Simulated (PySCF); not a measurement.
# C3H9Bi: NMR shieldings

What do calculations give for the NMR shieldings of C3H9Bi (`[CH3][Bi]([CH3])[CH3]`)?

Programs: PySCF 2.14.0, with routines of our own; each step states its level. All values are computed. Atoms count from 0.

## 1. The starting structure

13 atoms, charge 0, multiplicity 1; geometry from: GFN2-xTB.

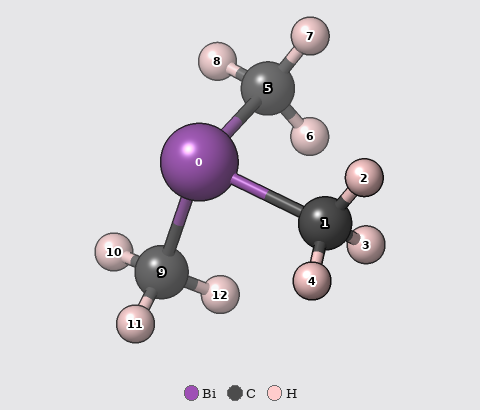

The starting geometry (bismuth purple, carbon dark grey, hydrogen pink); sticks join atoms by distance alone.

## 2. Optimising the geometry at PBE0-D3(BJ)/def2-SVP

Job settings and geometry (Å):

```
{"job": {"xc": "PBE0", "basis": "def2-SVP", "d3": "d3bj", "grid": 1, "maxiter": 30, "shake": 0.03, "kind": "geom"}, "charge": 0, "multiplicity": 1}
Bi     0.072820    -0.069250     1.325630
C      1.865050    -0.015410     0.024110
H      2.467680     0.815060     0.277090
H      1.698870     0.105640    -1.017290
H      2.409640    -0.952800     0.130090
C     -0.951550     1.644650     0.039750
H     -0.772120     1.380150    -0.995400
H     -0.430400     2.602550     0.238340
H     -2.004700     1.710510     0.316970
C     -0.949160    -1.634600     0.092630
H     -2.040600    -1.626230     0.225800
H     -0.536440    -2.592880     0.371610
H     -0.798460    -1.419490    -1.007140
```

On the command line:

```
$ OMP_NUM_THREADS=1 python heavy_run.py task.json out
```

One launch serves the whole session: the jobs run in the order shown.

The log of the run:

```text
step   0  E = -334.10546020  max force = 0.028434
step   1  E = -334.11393724  max force = 0.008299
step   2  E = -334.11481283  max force = 0.004183
step   3  E = -334.11498530  max force = 0.001604
step   4  E = -334.11500639  max force = 0.000516
step   5  E = -334.11500984  max force = 0.000299
optimisation converged
```

Run time: 36 s. Hardware: 1 thread of Arm Neoverse V1, shared host; peak memory 0.47 GiB.

Relaxation path:

| step | energy from step 0 (eV) | largest force component (eV/Å) |
| --- | --- | --- |
| 0 | 0.0000 | 1.4621 |
| 1 | -0.2307 | 0.4268 |
| 2 | -0.2545 | 0.2151 |
| 3 | -0.2592 | 0.0825 |
| 4 | -0.2598 | 0.0265 |
| 5 | -0.2599 | 0.0154 |

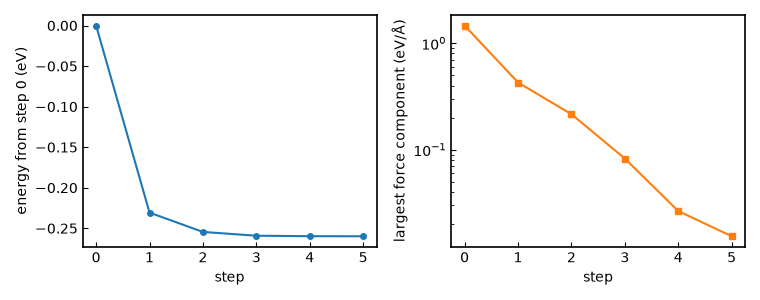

Energy and largest force along the relaxation.

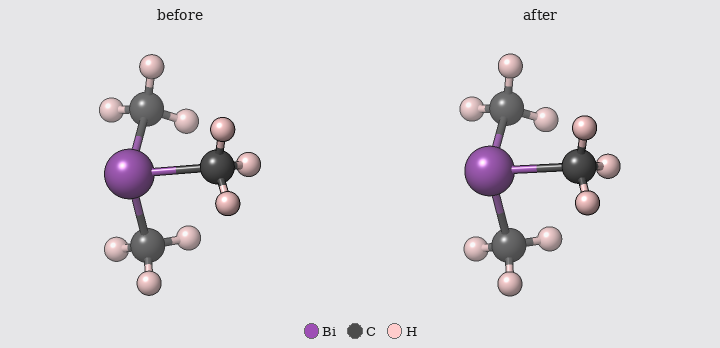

The geometry before (left) and after (right).

Close pairs (by a distance rule), those that changed most:

| bond | before (Å) | after (Å) | change (Å) |
| --- | --- | --- | --- |
| Bi0–C5 | 2.375 | 2.273 | -0.101 |
| Bi0–C1 | 2.216 | 2.274 | +0.059 |
| C1–H2 | 1.057 | 1.099 | +0.042 |
| C1–H3 | 1.062 | 1.099 | +0.037 |
| Bi0–C9 | 2.239 | 2.274 | +0.035 |
| C9–H12 | 1.131 | 1.099 | -0.032 |
| C9–H11 | 1.080 | 1.099 | +0.019 |
| C5–H6 | 1.083 | 1.099 | +0.016 |

The end geometry stands in the next job.

| at the end point | value |
| --- | --- |
| rotational constants (GHz, main isotopes) | 3.254, 3.244, 2.800 |
| dipole moment (D) | 0.21 |

## 3. NMR shieldings: PBE0/pcJ-1 Bi:dyall-v2z, spin-free

Job settings and geometry (Å):

```
{"job": {"xc": "PBE0", "basis": {"default": "pcJ-1", "Bi": "dyall-v2z"}, "rel": "sf", "two": true, "kind": "hnmr"}, "charge": 0, "multiplicity": 1}
Bi     0.026503    -0.004561     1.292769
C      1.906405    -0.018410     0.012900
H      2.546093     0.832008     0.287356
H      1.622372     0.057667    -1.045605
H      2.456917    -0.954619     0.182471
C     -0.934541     1.646730     0.060540
H     -0.823859     1.411450    -1.007200
H     -0.442865     2.604802     0.281296
H     -2.001787     1.720689     0.313477
C     -0.960928    -1.640293     0.058991
H     -2.044185    -1.631724     0.245757
H     -0.552020    -2.619262     0.346360
H     -0.767474    -1.456576    -1.006922
```

Level: PBE0/pcJ-1 Bi:dyall-v2z GIAO NMR shielding, X2C without spin-orbit coupling but with the spin-dependent field terms, Gaussian nuclei, gas phase.

The log of the run:

```text
spin-free SCF
coarse grid: 46544 points
cycle   1  E = -21654.7957238307  dE = -1.263e+00  |g| = 2.027e+00  |ddm| = 2.858e+00
cycle   2  E = -21654.7284575087  dE =  6.727e-02  |g| = 7.378e-01  |ddm| = 1.040e+00
cycle   3  E = -21654.7071827905  dE =  2.127e-02  |g| = 8.496e-01  |ddm| = 1.306e+00
cycle   4  E = -21654.8583599772  dE = -1.512e-01  |g| = 4.736e-02  |ddm| = 6.916e-01
cycle   5  E = -21654.8587741009  dE = -4.141e-04  |g| = 1.819e-02  |ddm| = 4.451e-02
cycle   6  E = -21654.8587885829  dE = -1.448e-05  |g| = 4.297e-03  |ddm| = 6.693e-03
cycle   7  E = -21654.8587897716  dE = -1.189e-06  |g| = 6.292e-04  |ddm| = 3.419e-03
final grid: 97168 points
cycle   8  E = -21654.8528986303  dE = -3.334e-04  |g| = 7.624e-02  |ddm| = 2.084e-03
cycle   9  E = -21654.8528984648  dE =  1.656e-07  |g| = 1.246e-03  |ddm| = 1.880e-03
cycle  10  E = -21654.8528980713  dE =  3.935e-07  |g| = 1.806e-03  |ddm| = 2.661e-03
cycle  11  E = -21654.8528987800  dE = -7.087e-07  |g| = 1.293e-04  |ddm| = 1.604e-03
cycle  12  E = -21654.8528987810  dE = -1.070e-09  |g| = 9.821e-06  |ddm| = 6.438e-05
converged SCF energy = -21654.8528987810
two-component SCF
cycle   1  E = -21654.8528987814  dE = -2.165e+04  |FDS-SDF| = 9.821e-06
cycle   2  E = -21654.8528987815  dE = -1.528e-10  |FDS-SDF| = 8.035e-06
converged, E = -21654.8528987815

Field gradients (au) and densities at the nuclei (bohr^-3)
atom        Vxx        Vyy        Vzz        centre      nuclear mean
  0 Bi     3.2870     3.2973    -6.5843    2950973.165    2679227.709
  1 C     -0.0258    -0.0372     0.0630        125.760        125.758
  2 H     -0.1452    -0.1495     0.2947          0.468          0.468
  3 H     -0.1446    -0.1505     0.2950          0.467          0.467
  4 H     -0.1450    -0.1493     0.2942          0.467          0.467
  5 C     -0.0254    -0.0369     0.0623        125.760        125.758
  6 H     -0.1443    -0.1501     0.2944          0.467          0.467
  7 H     -0.1450    -0.1492     0.2942          0.467          0.467
  8 H     -0.1450    -0.1492     0.2942          0.468          0.468
  9 C     -0.0255    -0.0370     0.0625        125.760        125.758
 10 H     -0.1450    -0.1492     0.2942          0.467          0.467
 11 H     -0.1450    -0.1494     0.2944          0.468          0.468
 12 H     -0.1444    -0.1503     0.2947          0.467          0.467
without picture change
  0 Bi                          -8.4791                   7917581.760

Core orbital energies (eV)
atom   shell        mean    spread
  0 Bi 1s       -90472.874   0.000
  0 Bi 2s       -16292.256   0.000
  0 Bi 3s        -3951.635   0.000
  0 Bi 4s         -916.642   0.000
  0 Bi 5s         -162.672   0.000
  0 Bi 6s          -17.086   0.000
  0 Bi 2p1/2    -14013.835   0.000
  0 Bi 2p3/2    -14013.830   0.009
  0 Bi 3p1/2     -3294.459   0.000
  0 Bi 3p3/2     -3294.447   0.023
  0 Bi 4p1/2      -699.028   0.000
  0 Bi 4p3/2      -699.004   0.048
  0 Bi 5p1/2      -100.633   0.000
  0 Bi 5p3/2      -100.577   0.112
  0 Bi 3d3/2     -2598.868   0.000
  0 Bi 3d5/2     -2598.850   0.006
  0 Bi 4d3/2      -439.991   0.000
  0 Bi 4d5/2      -439.949   0.013
  0 Bi 5d3/2       -28.805   0.001
  0 Bi 5d5/2       -28.645   0.079
  0 Bi 4f5/2      -157.791   0.032
  0 Bi 4f7/2      -157.755   0.024

Shielding tensors (ppm)
atom      isotropic    diamagn.    paramagn.     s11        s22        s33       span
  0 Bi    11476.54     8862.70     2613.84   11373.13   11525.20   11531.30     158.17
  1 C       177.85      251.13      -73.28     167.58     171.28     194.69      27.11
  2 H        30.80       30.07        0.73      24.74      27.09      40.58      15.84
  3 H        30.97       30.76        0.22      25.03      28.49      39.39      14.36
  4 H        30.81       30.12        0.69      24.76      27.20      40.46      15.71
  5 C       178.06      251.14      -73.08     168.37     171.19     194.61      26.24
  6 H        30.95       30.77        0.18      25.01      28.46      39.36      14.35
  7 H        30.80       30.10        0.70      24.75      27.14      40.51      15.76
  8 H        30.84       30.12        0.72      24.78      27.15      40.60      15.81
  9 C       178.30      251.12      -72.82     169.35     170.85     194.71      25.36
 10 H        30.85       30.15        0.70      24.77      27.26      40.51      15.74
 11 H        30.82       30.07        0.75      24.75      27.09      40.62      15.88
 12 H        30.94       30.76        0.18      24.98      28.47      39.36      14.38
```

It took 6.4 min on 1 thread of Arm Neoverse V1, shared host; peak memory 2.2 GiB.

## 4. NMR shieldings: PBE0/pcJ-1 Bi:dyall-v2z, non-relativistic

Settings changed since step 3:

```diff
@@ -1,2 +1,2 @@
-{"job": {"xc": "PBE0", "basis": {"default": "pcJ-1", "Bi": "dyall-v2z"}, "rel": "sf", "two": true, "kind": "hnmr"}, "charge": 0, "multiplicity": 1}
+{"job": {"xc": "PBE0", "basis": {"default": "pcJ-1", "Bi": "dyall-v2z"}, "rel": "nr", "kind": "hnmr"}, "charge": 0, "multiplicity": 1}
 Bi     0.026503    -0.004561     1.292769
```

With the program's defaults for keys left out, this is: PBE0/pcJ-1 Bi:dyall-v2z GIAO NMR shielding, non-relativistic, Gaussian nuclei, gas phase.

The log of the run:

```text
non-relativistic SCF
coarse grid: 46544 points
cycle   1  E = -20215.1482496421  dE = -4.865e+03  |g| = 4.049e+01  |ddm| = 1.058e+01
cycle   2  E = -20215.5627776882  dE = -4.145e-01  |g| = 1.357e+01  |ddm| = 4.661e+00
cycle   3  E = -20216.8129890270  dE = -1.250e+00  |g| = 7.606e+00  |ddm| = 5.157e+00
cycle   4  E = -20218.2504540233  dE = -1.437e+00  |g| = 8.056e-01  |ddm| = 2.858e+00
cycle   5  E = -20218.2945644660  dE = -4.411e-02  |g| = 3.136e-01  |ddm| = 8.847e-01
cycle   6  E = -20218.3169513183  dE = -2.239e-02  |g| = 6.115e-02  |ddm| = 3.288e-01
cycle   7  E = -20218.3175865399  dE = -6.352e-04  |g| = 9.850e-03  |ddm| = 5.118e-02
cycle   8  E = -20218.3176017318  dE = -1.519e-05  |g| = 1.397e-03  |ddm| = 1.430e-02
cycle   9  E = -20218.3176021922  dE = -4.604e-07  |g| = 2.058e-04  |ddm| = 1.753e-03
final grid: 97168 points
cycle  10  E = -20218.3171344497  dE = -4.435e-07  |g| = 2.756e-03  |ddm| = 1.589e-03
cycle  11  E = -20218.3171344498  dE = -7.640e-11  |g| = 3.050e-04  |ddm| = 2.717e-04
cycle  12  E = -20218.3171344471  dE =  2.725e-09  |g| = 3.087e-04  |ddm| = 2.862e-04
cycle  13  E = -20218.3171344545  dE = -7.356e-09  |g| = 3.921e-05  |ddm| = 1.865e-04
converged SCF energy = -20218.3171344545
check of the scalar solution
cycle   1  E = -20218.3171344543  dE = -2.022e+04  |FDS-SDF| = 3.921e-05
cycle   2  E = -20218.3171344543  dE =  8.004e-11  |FDS-SDF| = 4.936e-05
converged, E = -20218.3171344543

Field gradients (au) and densities at the nuclei (bohr^-3)
atom        Vxx        Vyy        Vzz        centre      nuclear mean
  0 Bi     3.0216     3.0303    -6.0518     404420.171     401723.131
  1 C     -0.0134    -0.0280     0.0413        125.176        125.173
  2 H     -0.1452    -0.1491     0.2943          0.467          0.467
  3 H     -0.1449    -0.1500     0.2949          0.467          0.467
  4 H     -0.1451    -0.1488     0.2939          0.466          0.466
  5 C     -0.0129    -0.0275     0.0405        125.175        125.173
  6 H     -0.1446    -0.1497     0.2943          0.466          0.466
  7 H     -0.1450    -0.1488     0.2938          0.466          0.466
  8 H     -0.1450    -0.1488     0.2938          0.466          0.466
  9 C     -0.0130    -0.0276     0.0406        125.175        125.173
 10 H     -0.1451    -0.1488     0.2939          0.466          0.466
 11 H     -0.1450    -0.1490     0.2940          0.467          0.467
 12 H     -0.1447    -0.1499     0.2946          0.466          0.466

Core orbital energies (eV)
atom   shell        mean    spread
  0 Bi 1s       -81166.792   0.000
  0 Bi 2s       -13756.964   0.000
  0 Bi 3s        -3315.147   0.000
  0 Bi 4s         -754.152   0.000
  0 Bi 5s         -131.059   0.000
  0 Bi 6s          -15.506   0.000
  0 Bi 2p       -13250.919   0.012
  0 Bi 3p        -3073.297   0.032
  0 Bi 4p         -646.937   0.067
  0 Bi 5p          -93.898   0.159
  0 Bi 3d        -2623.003   0.029
  0 Bi 4d         -449.022   0.068
  0 Bi 5d          -32.781   0.235
  0 Bi 4f         -179.004   0.073

Shielding tensors (ppm)
atom      isotropic    diamagn.    paramagn.     s11        s22        s33       span
  0 Bi     5753.28    10225.09    -4471.81    5747.87    5752.66    5759.30      11.43
  1 C       185.03      252.90      -67.87     180.25     180.47     194.37      14.12
  2 H        31.01       30.21        0.80      24.51      27.22      41.31      16.80
  3 H        31.24       30.88        0.36      24.97      28.67      40.08      15.11
  4 H        31.06       30.26        0.80      24.61      27.32      41.24      16.63
  5 C       185.25      252.91      -67.66     179.68     181.82     194.24      14.55
  6 H        31.21       30.89        0.32      24.96      28.63      40.05      15.10
  7 H        31.03       30.24        0.79      24.56      27.25      41.27      16.71
  8 H        31.07       30.26        0.81      24.59      27.27      41.35      16.76
  9 C       185.48      252.89      -67.41     180.05     182.08     194.30      14.25
 10 H        31.10       30.29        0.80      24.63      27.37      41.29      16.66
 11 H        31.03       30.21        0.81      24.50      27.22      41.35      16.85
 12 H        31.21       30.88        0.32      24.92      28.65      40.05      15.13
```

Wall time 2.3 min (1 thread of Arm Neoverse V1, shared host); peak memory 1.7 GiB.

## 5. NMR shieldings: GIAO PBE0/pcJ-1 Bi:def2-TZVP, core potentials from Rb on, else non-relativistic

Settings changed since step 4:

```diff
@@ -1,2 +1,2 @@
-{"job": {"xc": "PBE0", "basis": {"default": "pcJ-1", "Bi": "dyall-v2z"}, "rel": "nr", "kind": "hnmr"}, "charge": 0, "multiplicity": 1}
+{"job": {"xc": "PBE0", "basis": {"default": "pcJ-1", "Bi": "def2-TZVP"}, "rel": "ecp", "pop": false, "kind": "hnmr"}, "charge": 0, "multiplicity": 1}
 Bi     0.026503    -0.004561     1.292769
```

With the program's defaults for keys left out, this is: GIAO PBE0/pcJ-1 Bi:def2-TZVP NMR shielding, scalar-relativistic core potentials on the heavy atoms, no spin-orbit coupling, gas phase.

The log of the run:

```text
coarse grid: 46544 points
cycle   1  E = -332.5814114473  dE = -3.325e+01  |g| = 2.656e+00  |ddm| = 1.193e+01
cycle   2  E = -330.8028882604  dE =  1.779e+00  |g| = 3.719e+00  |ddm| = 1.205e+01
cycle   3  E = -334.1792853127  dE = -3.376e+00  |g| = 4.049e-01  |ddm| = 1.019e+01
cycle   4  E = -334.1780825253  dE =  1.203e-03  |g| = 4.356e-01  |ddm| = 7.691e-01
cycle   5  E = -334.2141786612  dE = -3.610e-02  |g| = 5.197e-02  |ddm| = 3.744e-01
cycle   6  E = -334.2148820609  dE = -7.034e-04  |g| = 1.395e-02  |ddm| = 6.458e-02
cycle   7  E = -334.2149350285  dE = -5.297e-05  |g| = 3.139e-03  |ddm| = 2.300e-02
cycle   8  E = -334.2149383260  dE = -3.298e-06  |g| = 4.822e-04  |ddm| = 4.501e-03
final grid: 97168 points
cycle   9  E = -334.2150057282  dE = -1.053e-07  |g| = 4.767e-04  |ddm| = 1.566e-03
cycle  10  E = -334.2150056913  dE =  3.685e-08  |g| = 6.092e-04  |ddm| = 9.024e-04
cycle  11  E = -334.2150057759  dE = -8.457e-08  |g| = 1.032e-04  |ddm| = 5.423e-04
cycle  12  E = -334.2150057778  dE = -1.935e-09  |g| = 1.009e-05  |ddm| = 8.169e-05
cycle  13  E = -334.2150057778  dE = -1.796e-11  |g| = 4.901e-06  |ddm| = 1.598e-05
converged SCF energy = -334.2150057778

GIAO shielding tensors (ppm)
atom      isotropic    diamagn.    paramagn.     s11        s22        s33       span
  0 Bi         nan         nan         nan        nan        nan        nan        nan
  1 C      176.579     249.602     -73.023    167.128    171.395    191.215     24.087
  2 H       30.747      29.687       1.059     25.227     27.443     39.570     14.343
  3 H       30.889      30.676       0.213     25.485     28.896     38.285     12.800
  4 H       30.749      29.749       1.000     25.238     27.570     39.439     14.201
  5 C      176.797     249.612     -72.815    167.991    171.267    191.134     23.143
  6 H       30.863      30.688       0.175     25.465     28.867     38.257     12.793
  7 H       30.741      29.722       1.019     25.234     27.497     39.493     14.259
  8 H       30.784      29.743       1.041     25.265     27.506     39.581     14.316
  9 C      177.043     249.597     -72.554    168.938    170.965    191.227     22.289
 10 H       30.788      29.785       1.002     25.250     27.627     39.486     14.236
 11 H       30.763      29.683       1.080     25.234     27.438     39.616     14.382
 12 H       30.852      30.674       0.179     25.421     28.881     38.255     12.834
```

Run time: 21 s. Hardware: 1 thread of Arm Neoverse V1, shared host; peak memory 1.2 GiB.

An atom whose core is replaced by a potential has no meaningful shielding, so its row holds no numbers.

## 6. Shieldings side by side

| run | Bi0 | C1 | C5 | C9 | H12 | H6 | H3 | time |
| --- | --- | --- | --- | --- | --- | --- | --- | --- |
| step 3, PBE0/pcJ-1 Bi:dyall-v2z, spin-free with spin-dependent field terms | 11476.5 | 177.8 | 178.1 | 178.3 | 30.9 | 30.9 | 31.0 | 6.4 min |
| step 4, PBE0/pcJ-1 Bi:dyall-v2z, non-relativistic | 5753.3 | 185.0 | 185.2 | 185.5 | 31.2 | 31.2 | 31.2 | 2.3 min |
| step 5, GIAO PBE0/pcJ-1 Bi:def2-TZVP, core potentials from Rb on, else non-relativistic | – | 176.6 | 176.8 | 177.0 | 30.9 | 30.9 | 30.9 | 21 s |

## 7. What came out

| quantity | value |
| --- | --- |
| rotational constants (main isotopes) | 3.25, 3.24, 2.80 GHz |
| shieldings (step 3, PBE0/pcJ-1 Bi:dyall-v2z, spin-free with spin-dependent field terms) | Bi0 11476.5, C1 177.8, C5 178.1, C9 178.3 ppm |
| shieldings (step 4, PBE0/pcJ-1 Bi:dyall-v2z, non-relativistic) | Bi0 5753.3, C1 185.0, C5 185.2, C9 185.5 ppm |
| shieldings (step 5, GIAO PBE0/pcJ-1 Bi:def2-TZVP, core potentials from Rb on, else non-relativistic) | C1 176.6, C5 176.8, C9 177.0 ppm |

What this shows: The start was shaken at random, so part of the energy gained undoes that. The optimisation took 5 steps and gained 0.260 eV; among the bonded pairs, Bi0–C5 changed most, from 2.375 to 2.273 Å. In step 3, Bi0 has the widest tensor, 158 ppm. The steps not marked spin–orbit leave spin-orbit coupling out. Bi0 moves most between the runs, by 5723 ppm; the labels say what changes from run to run. No run holds spin-orbit coupling, which is large for shieldings at and beside heavy atoms.
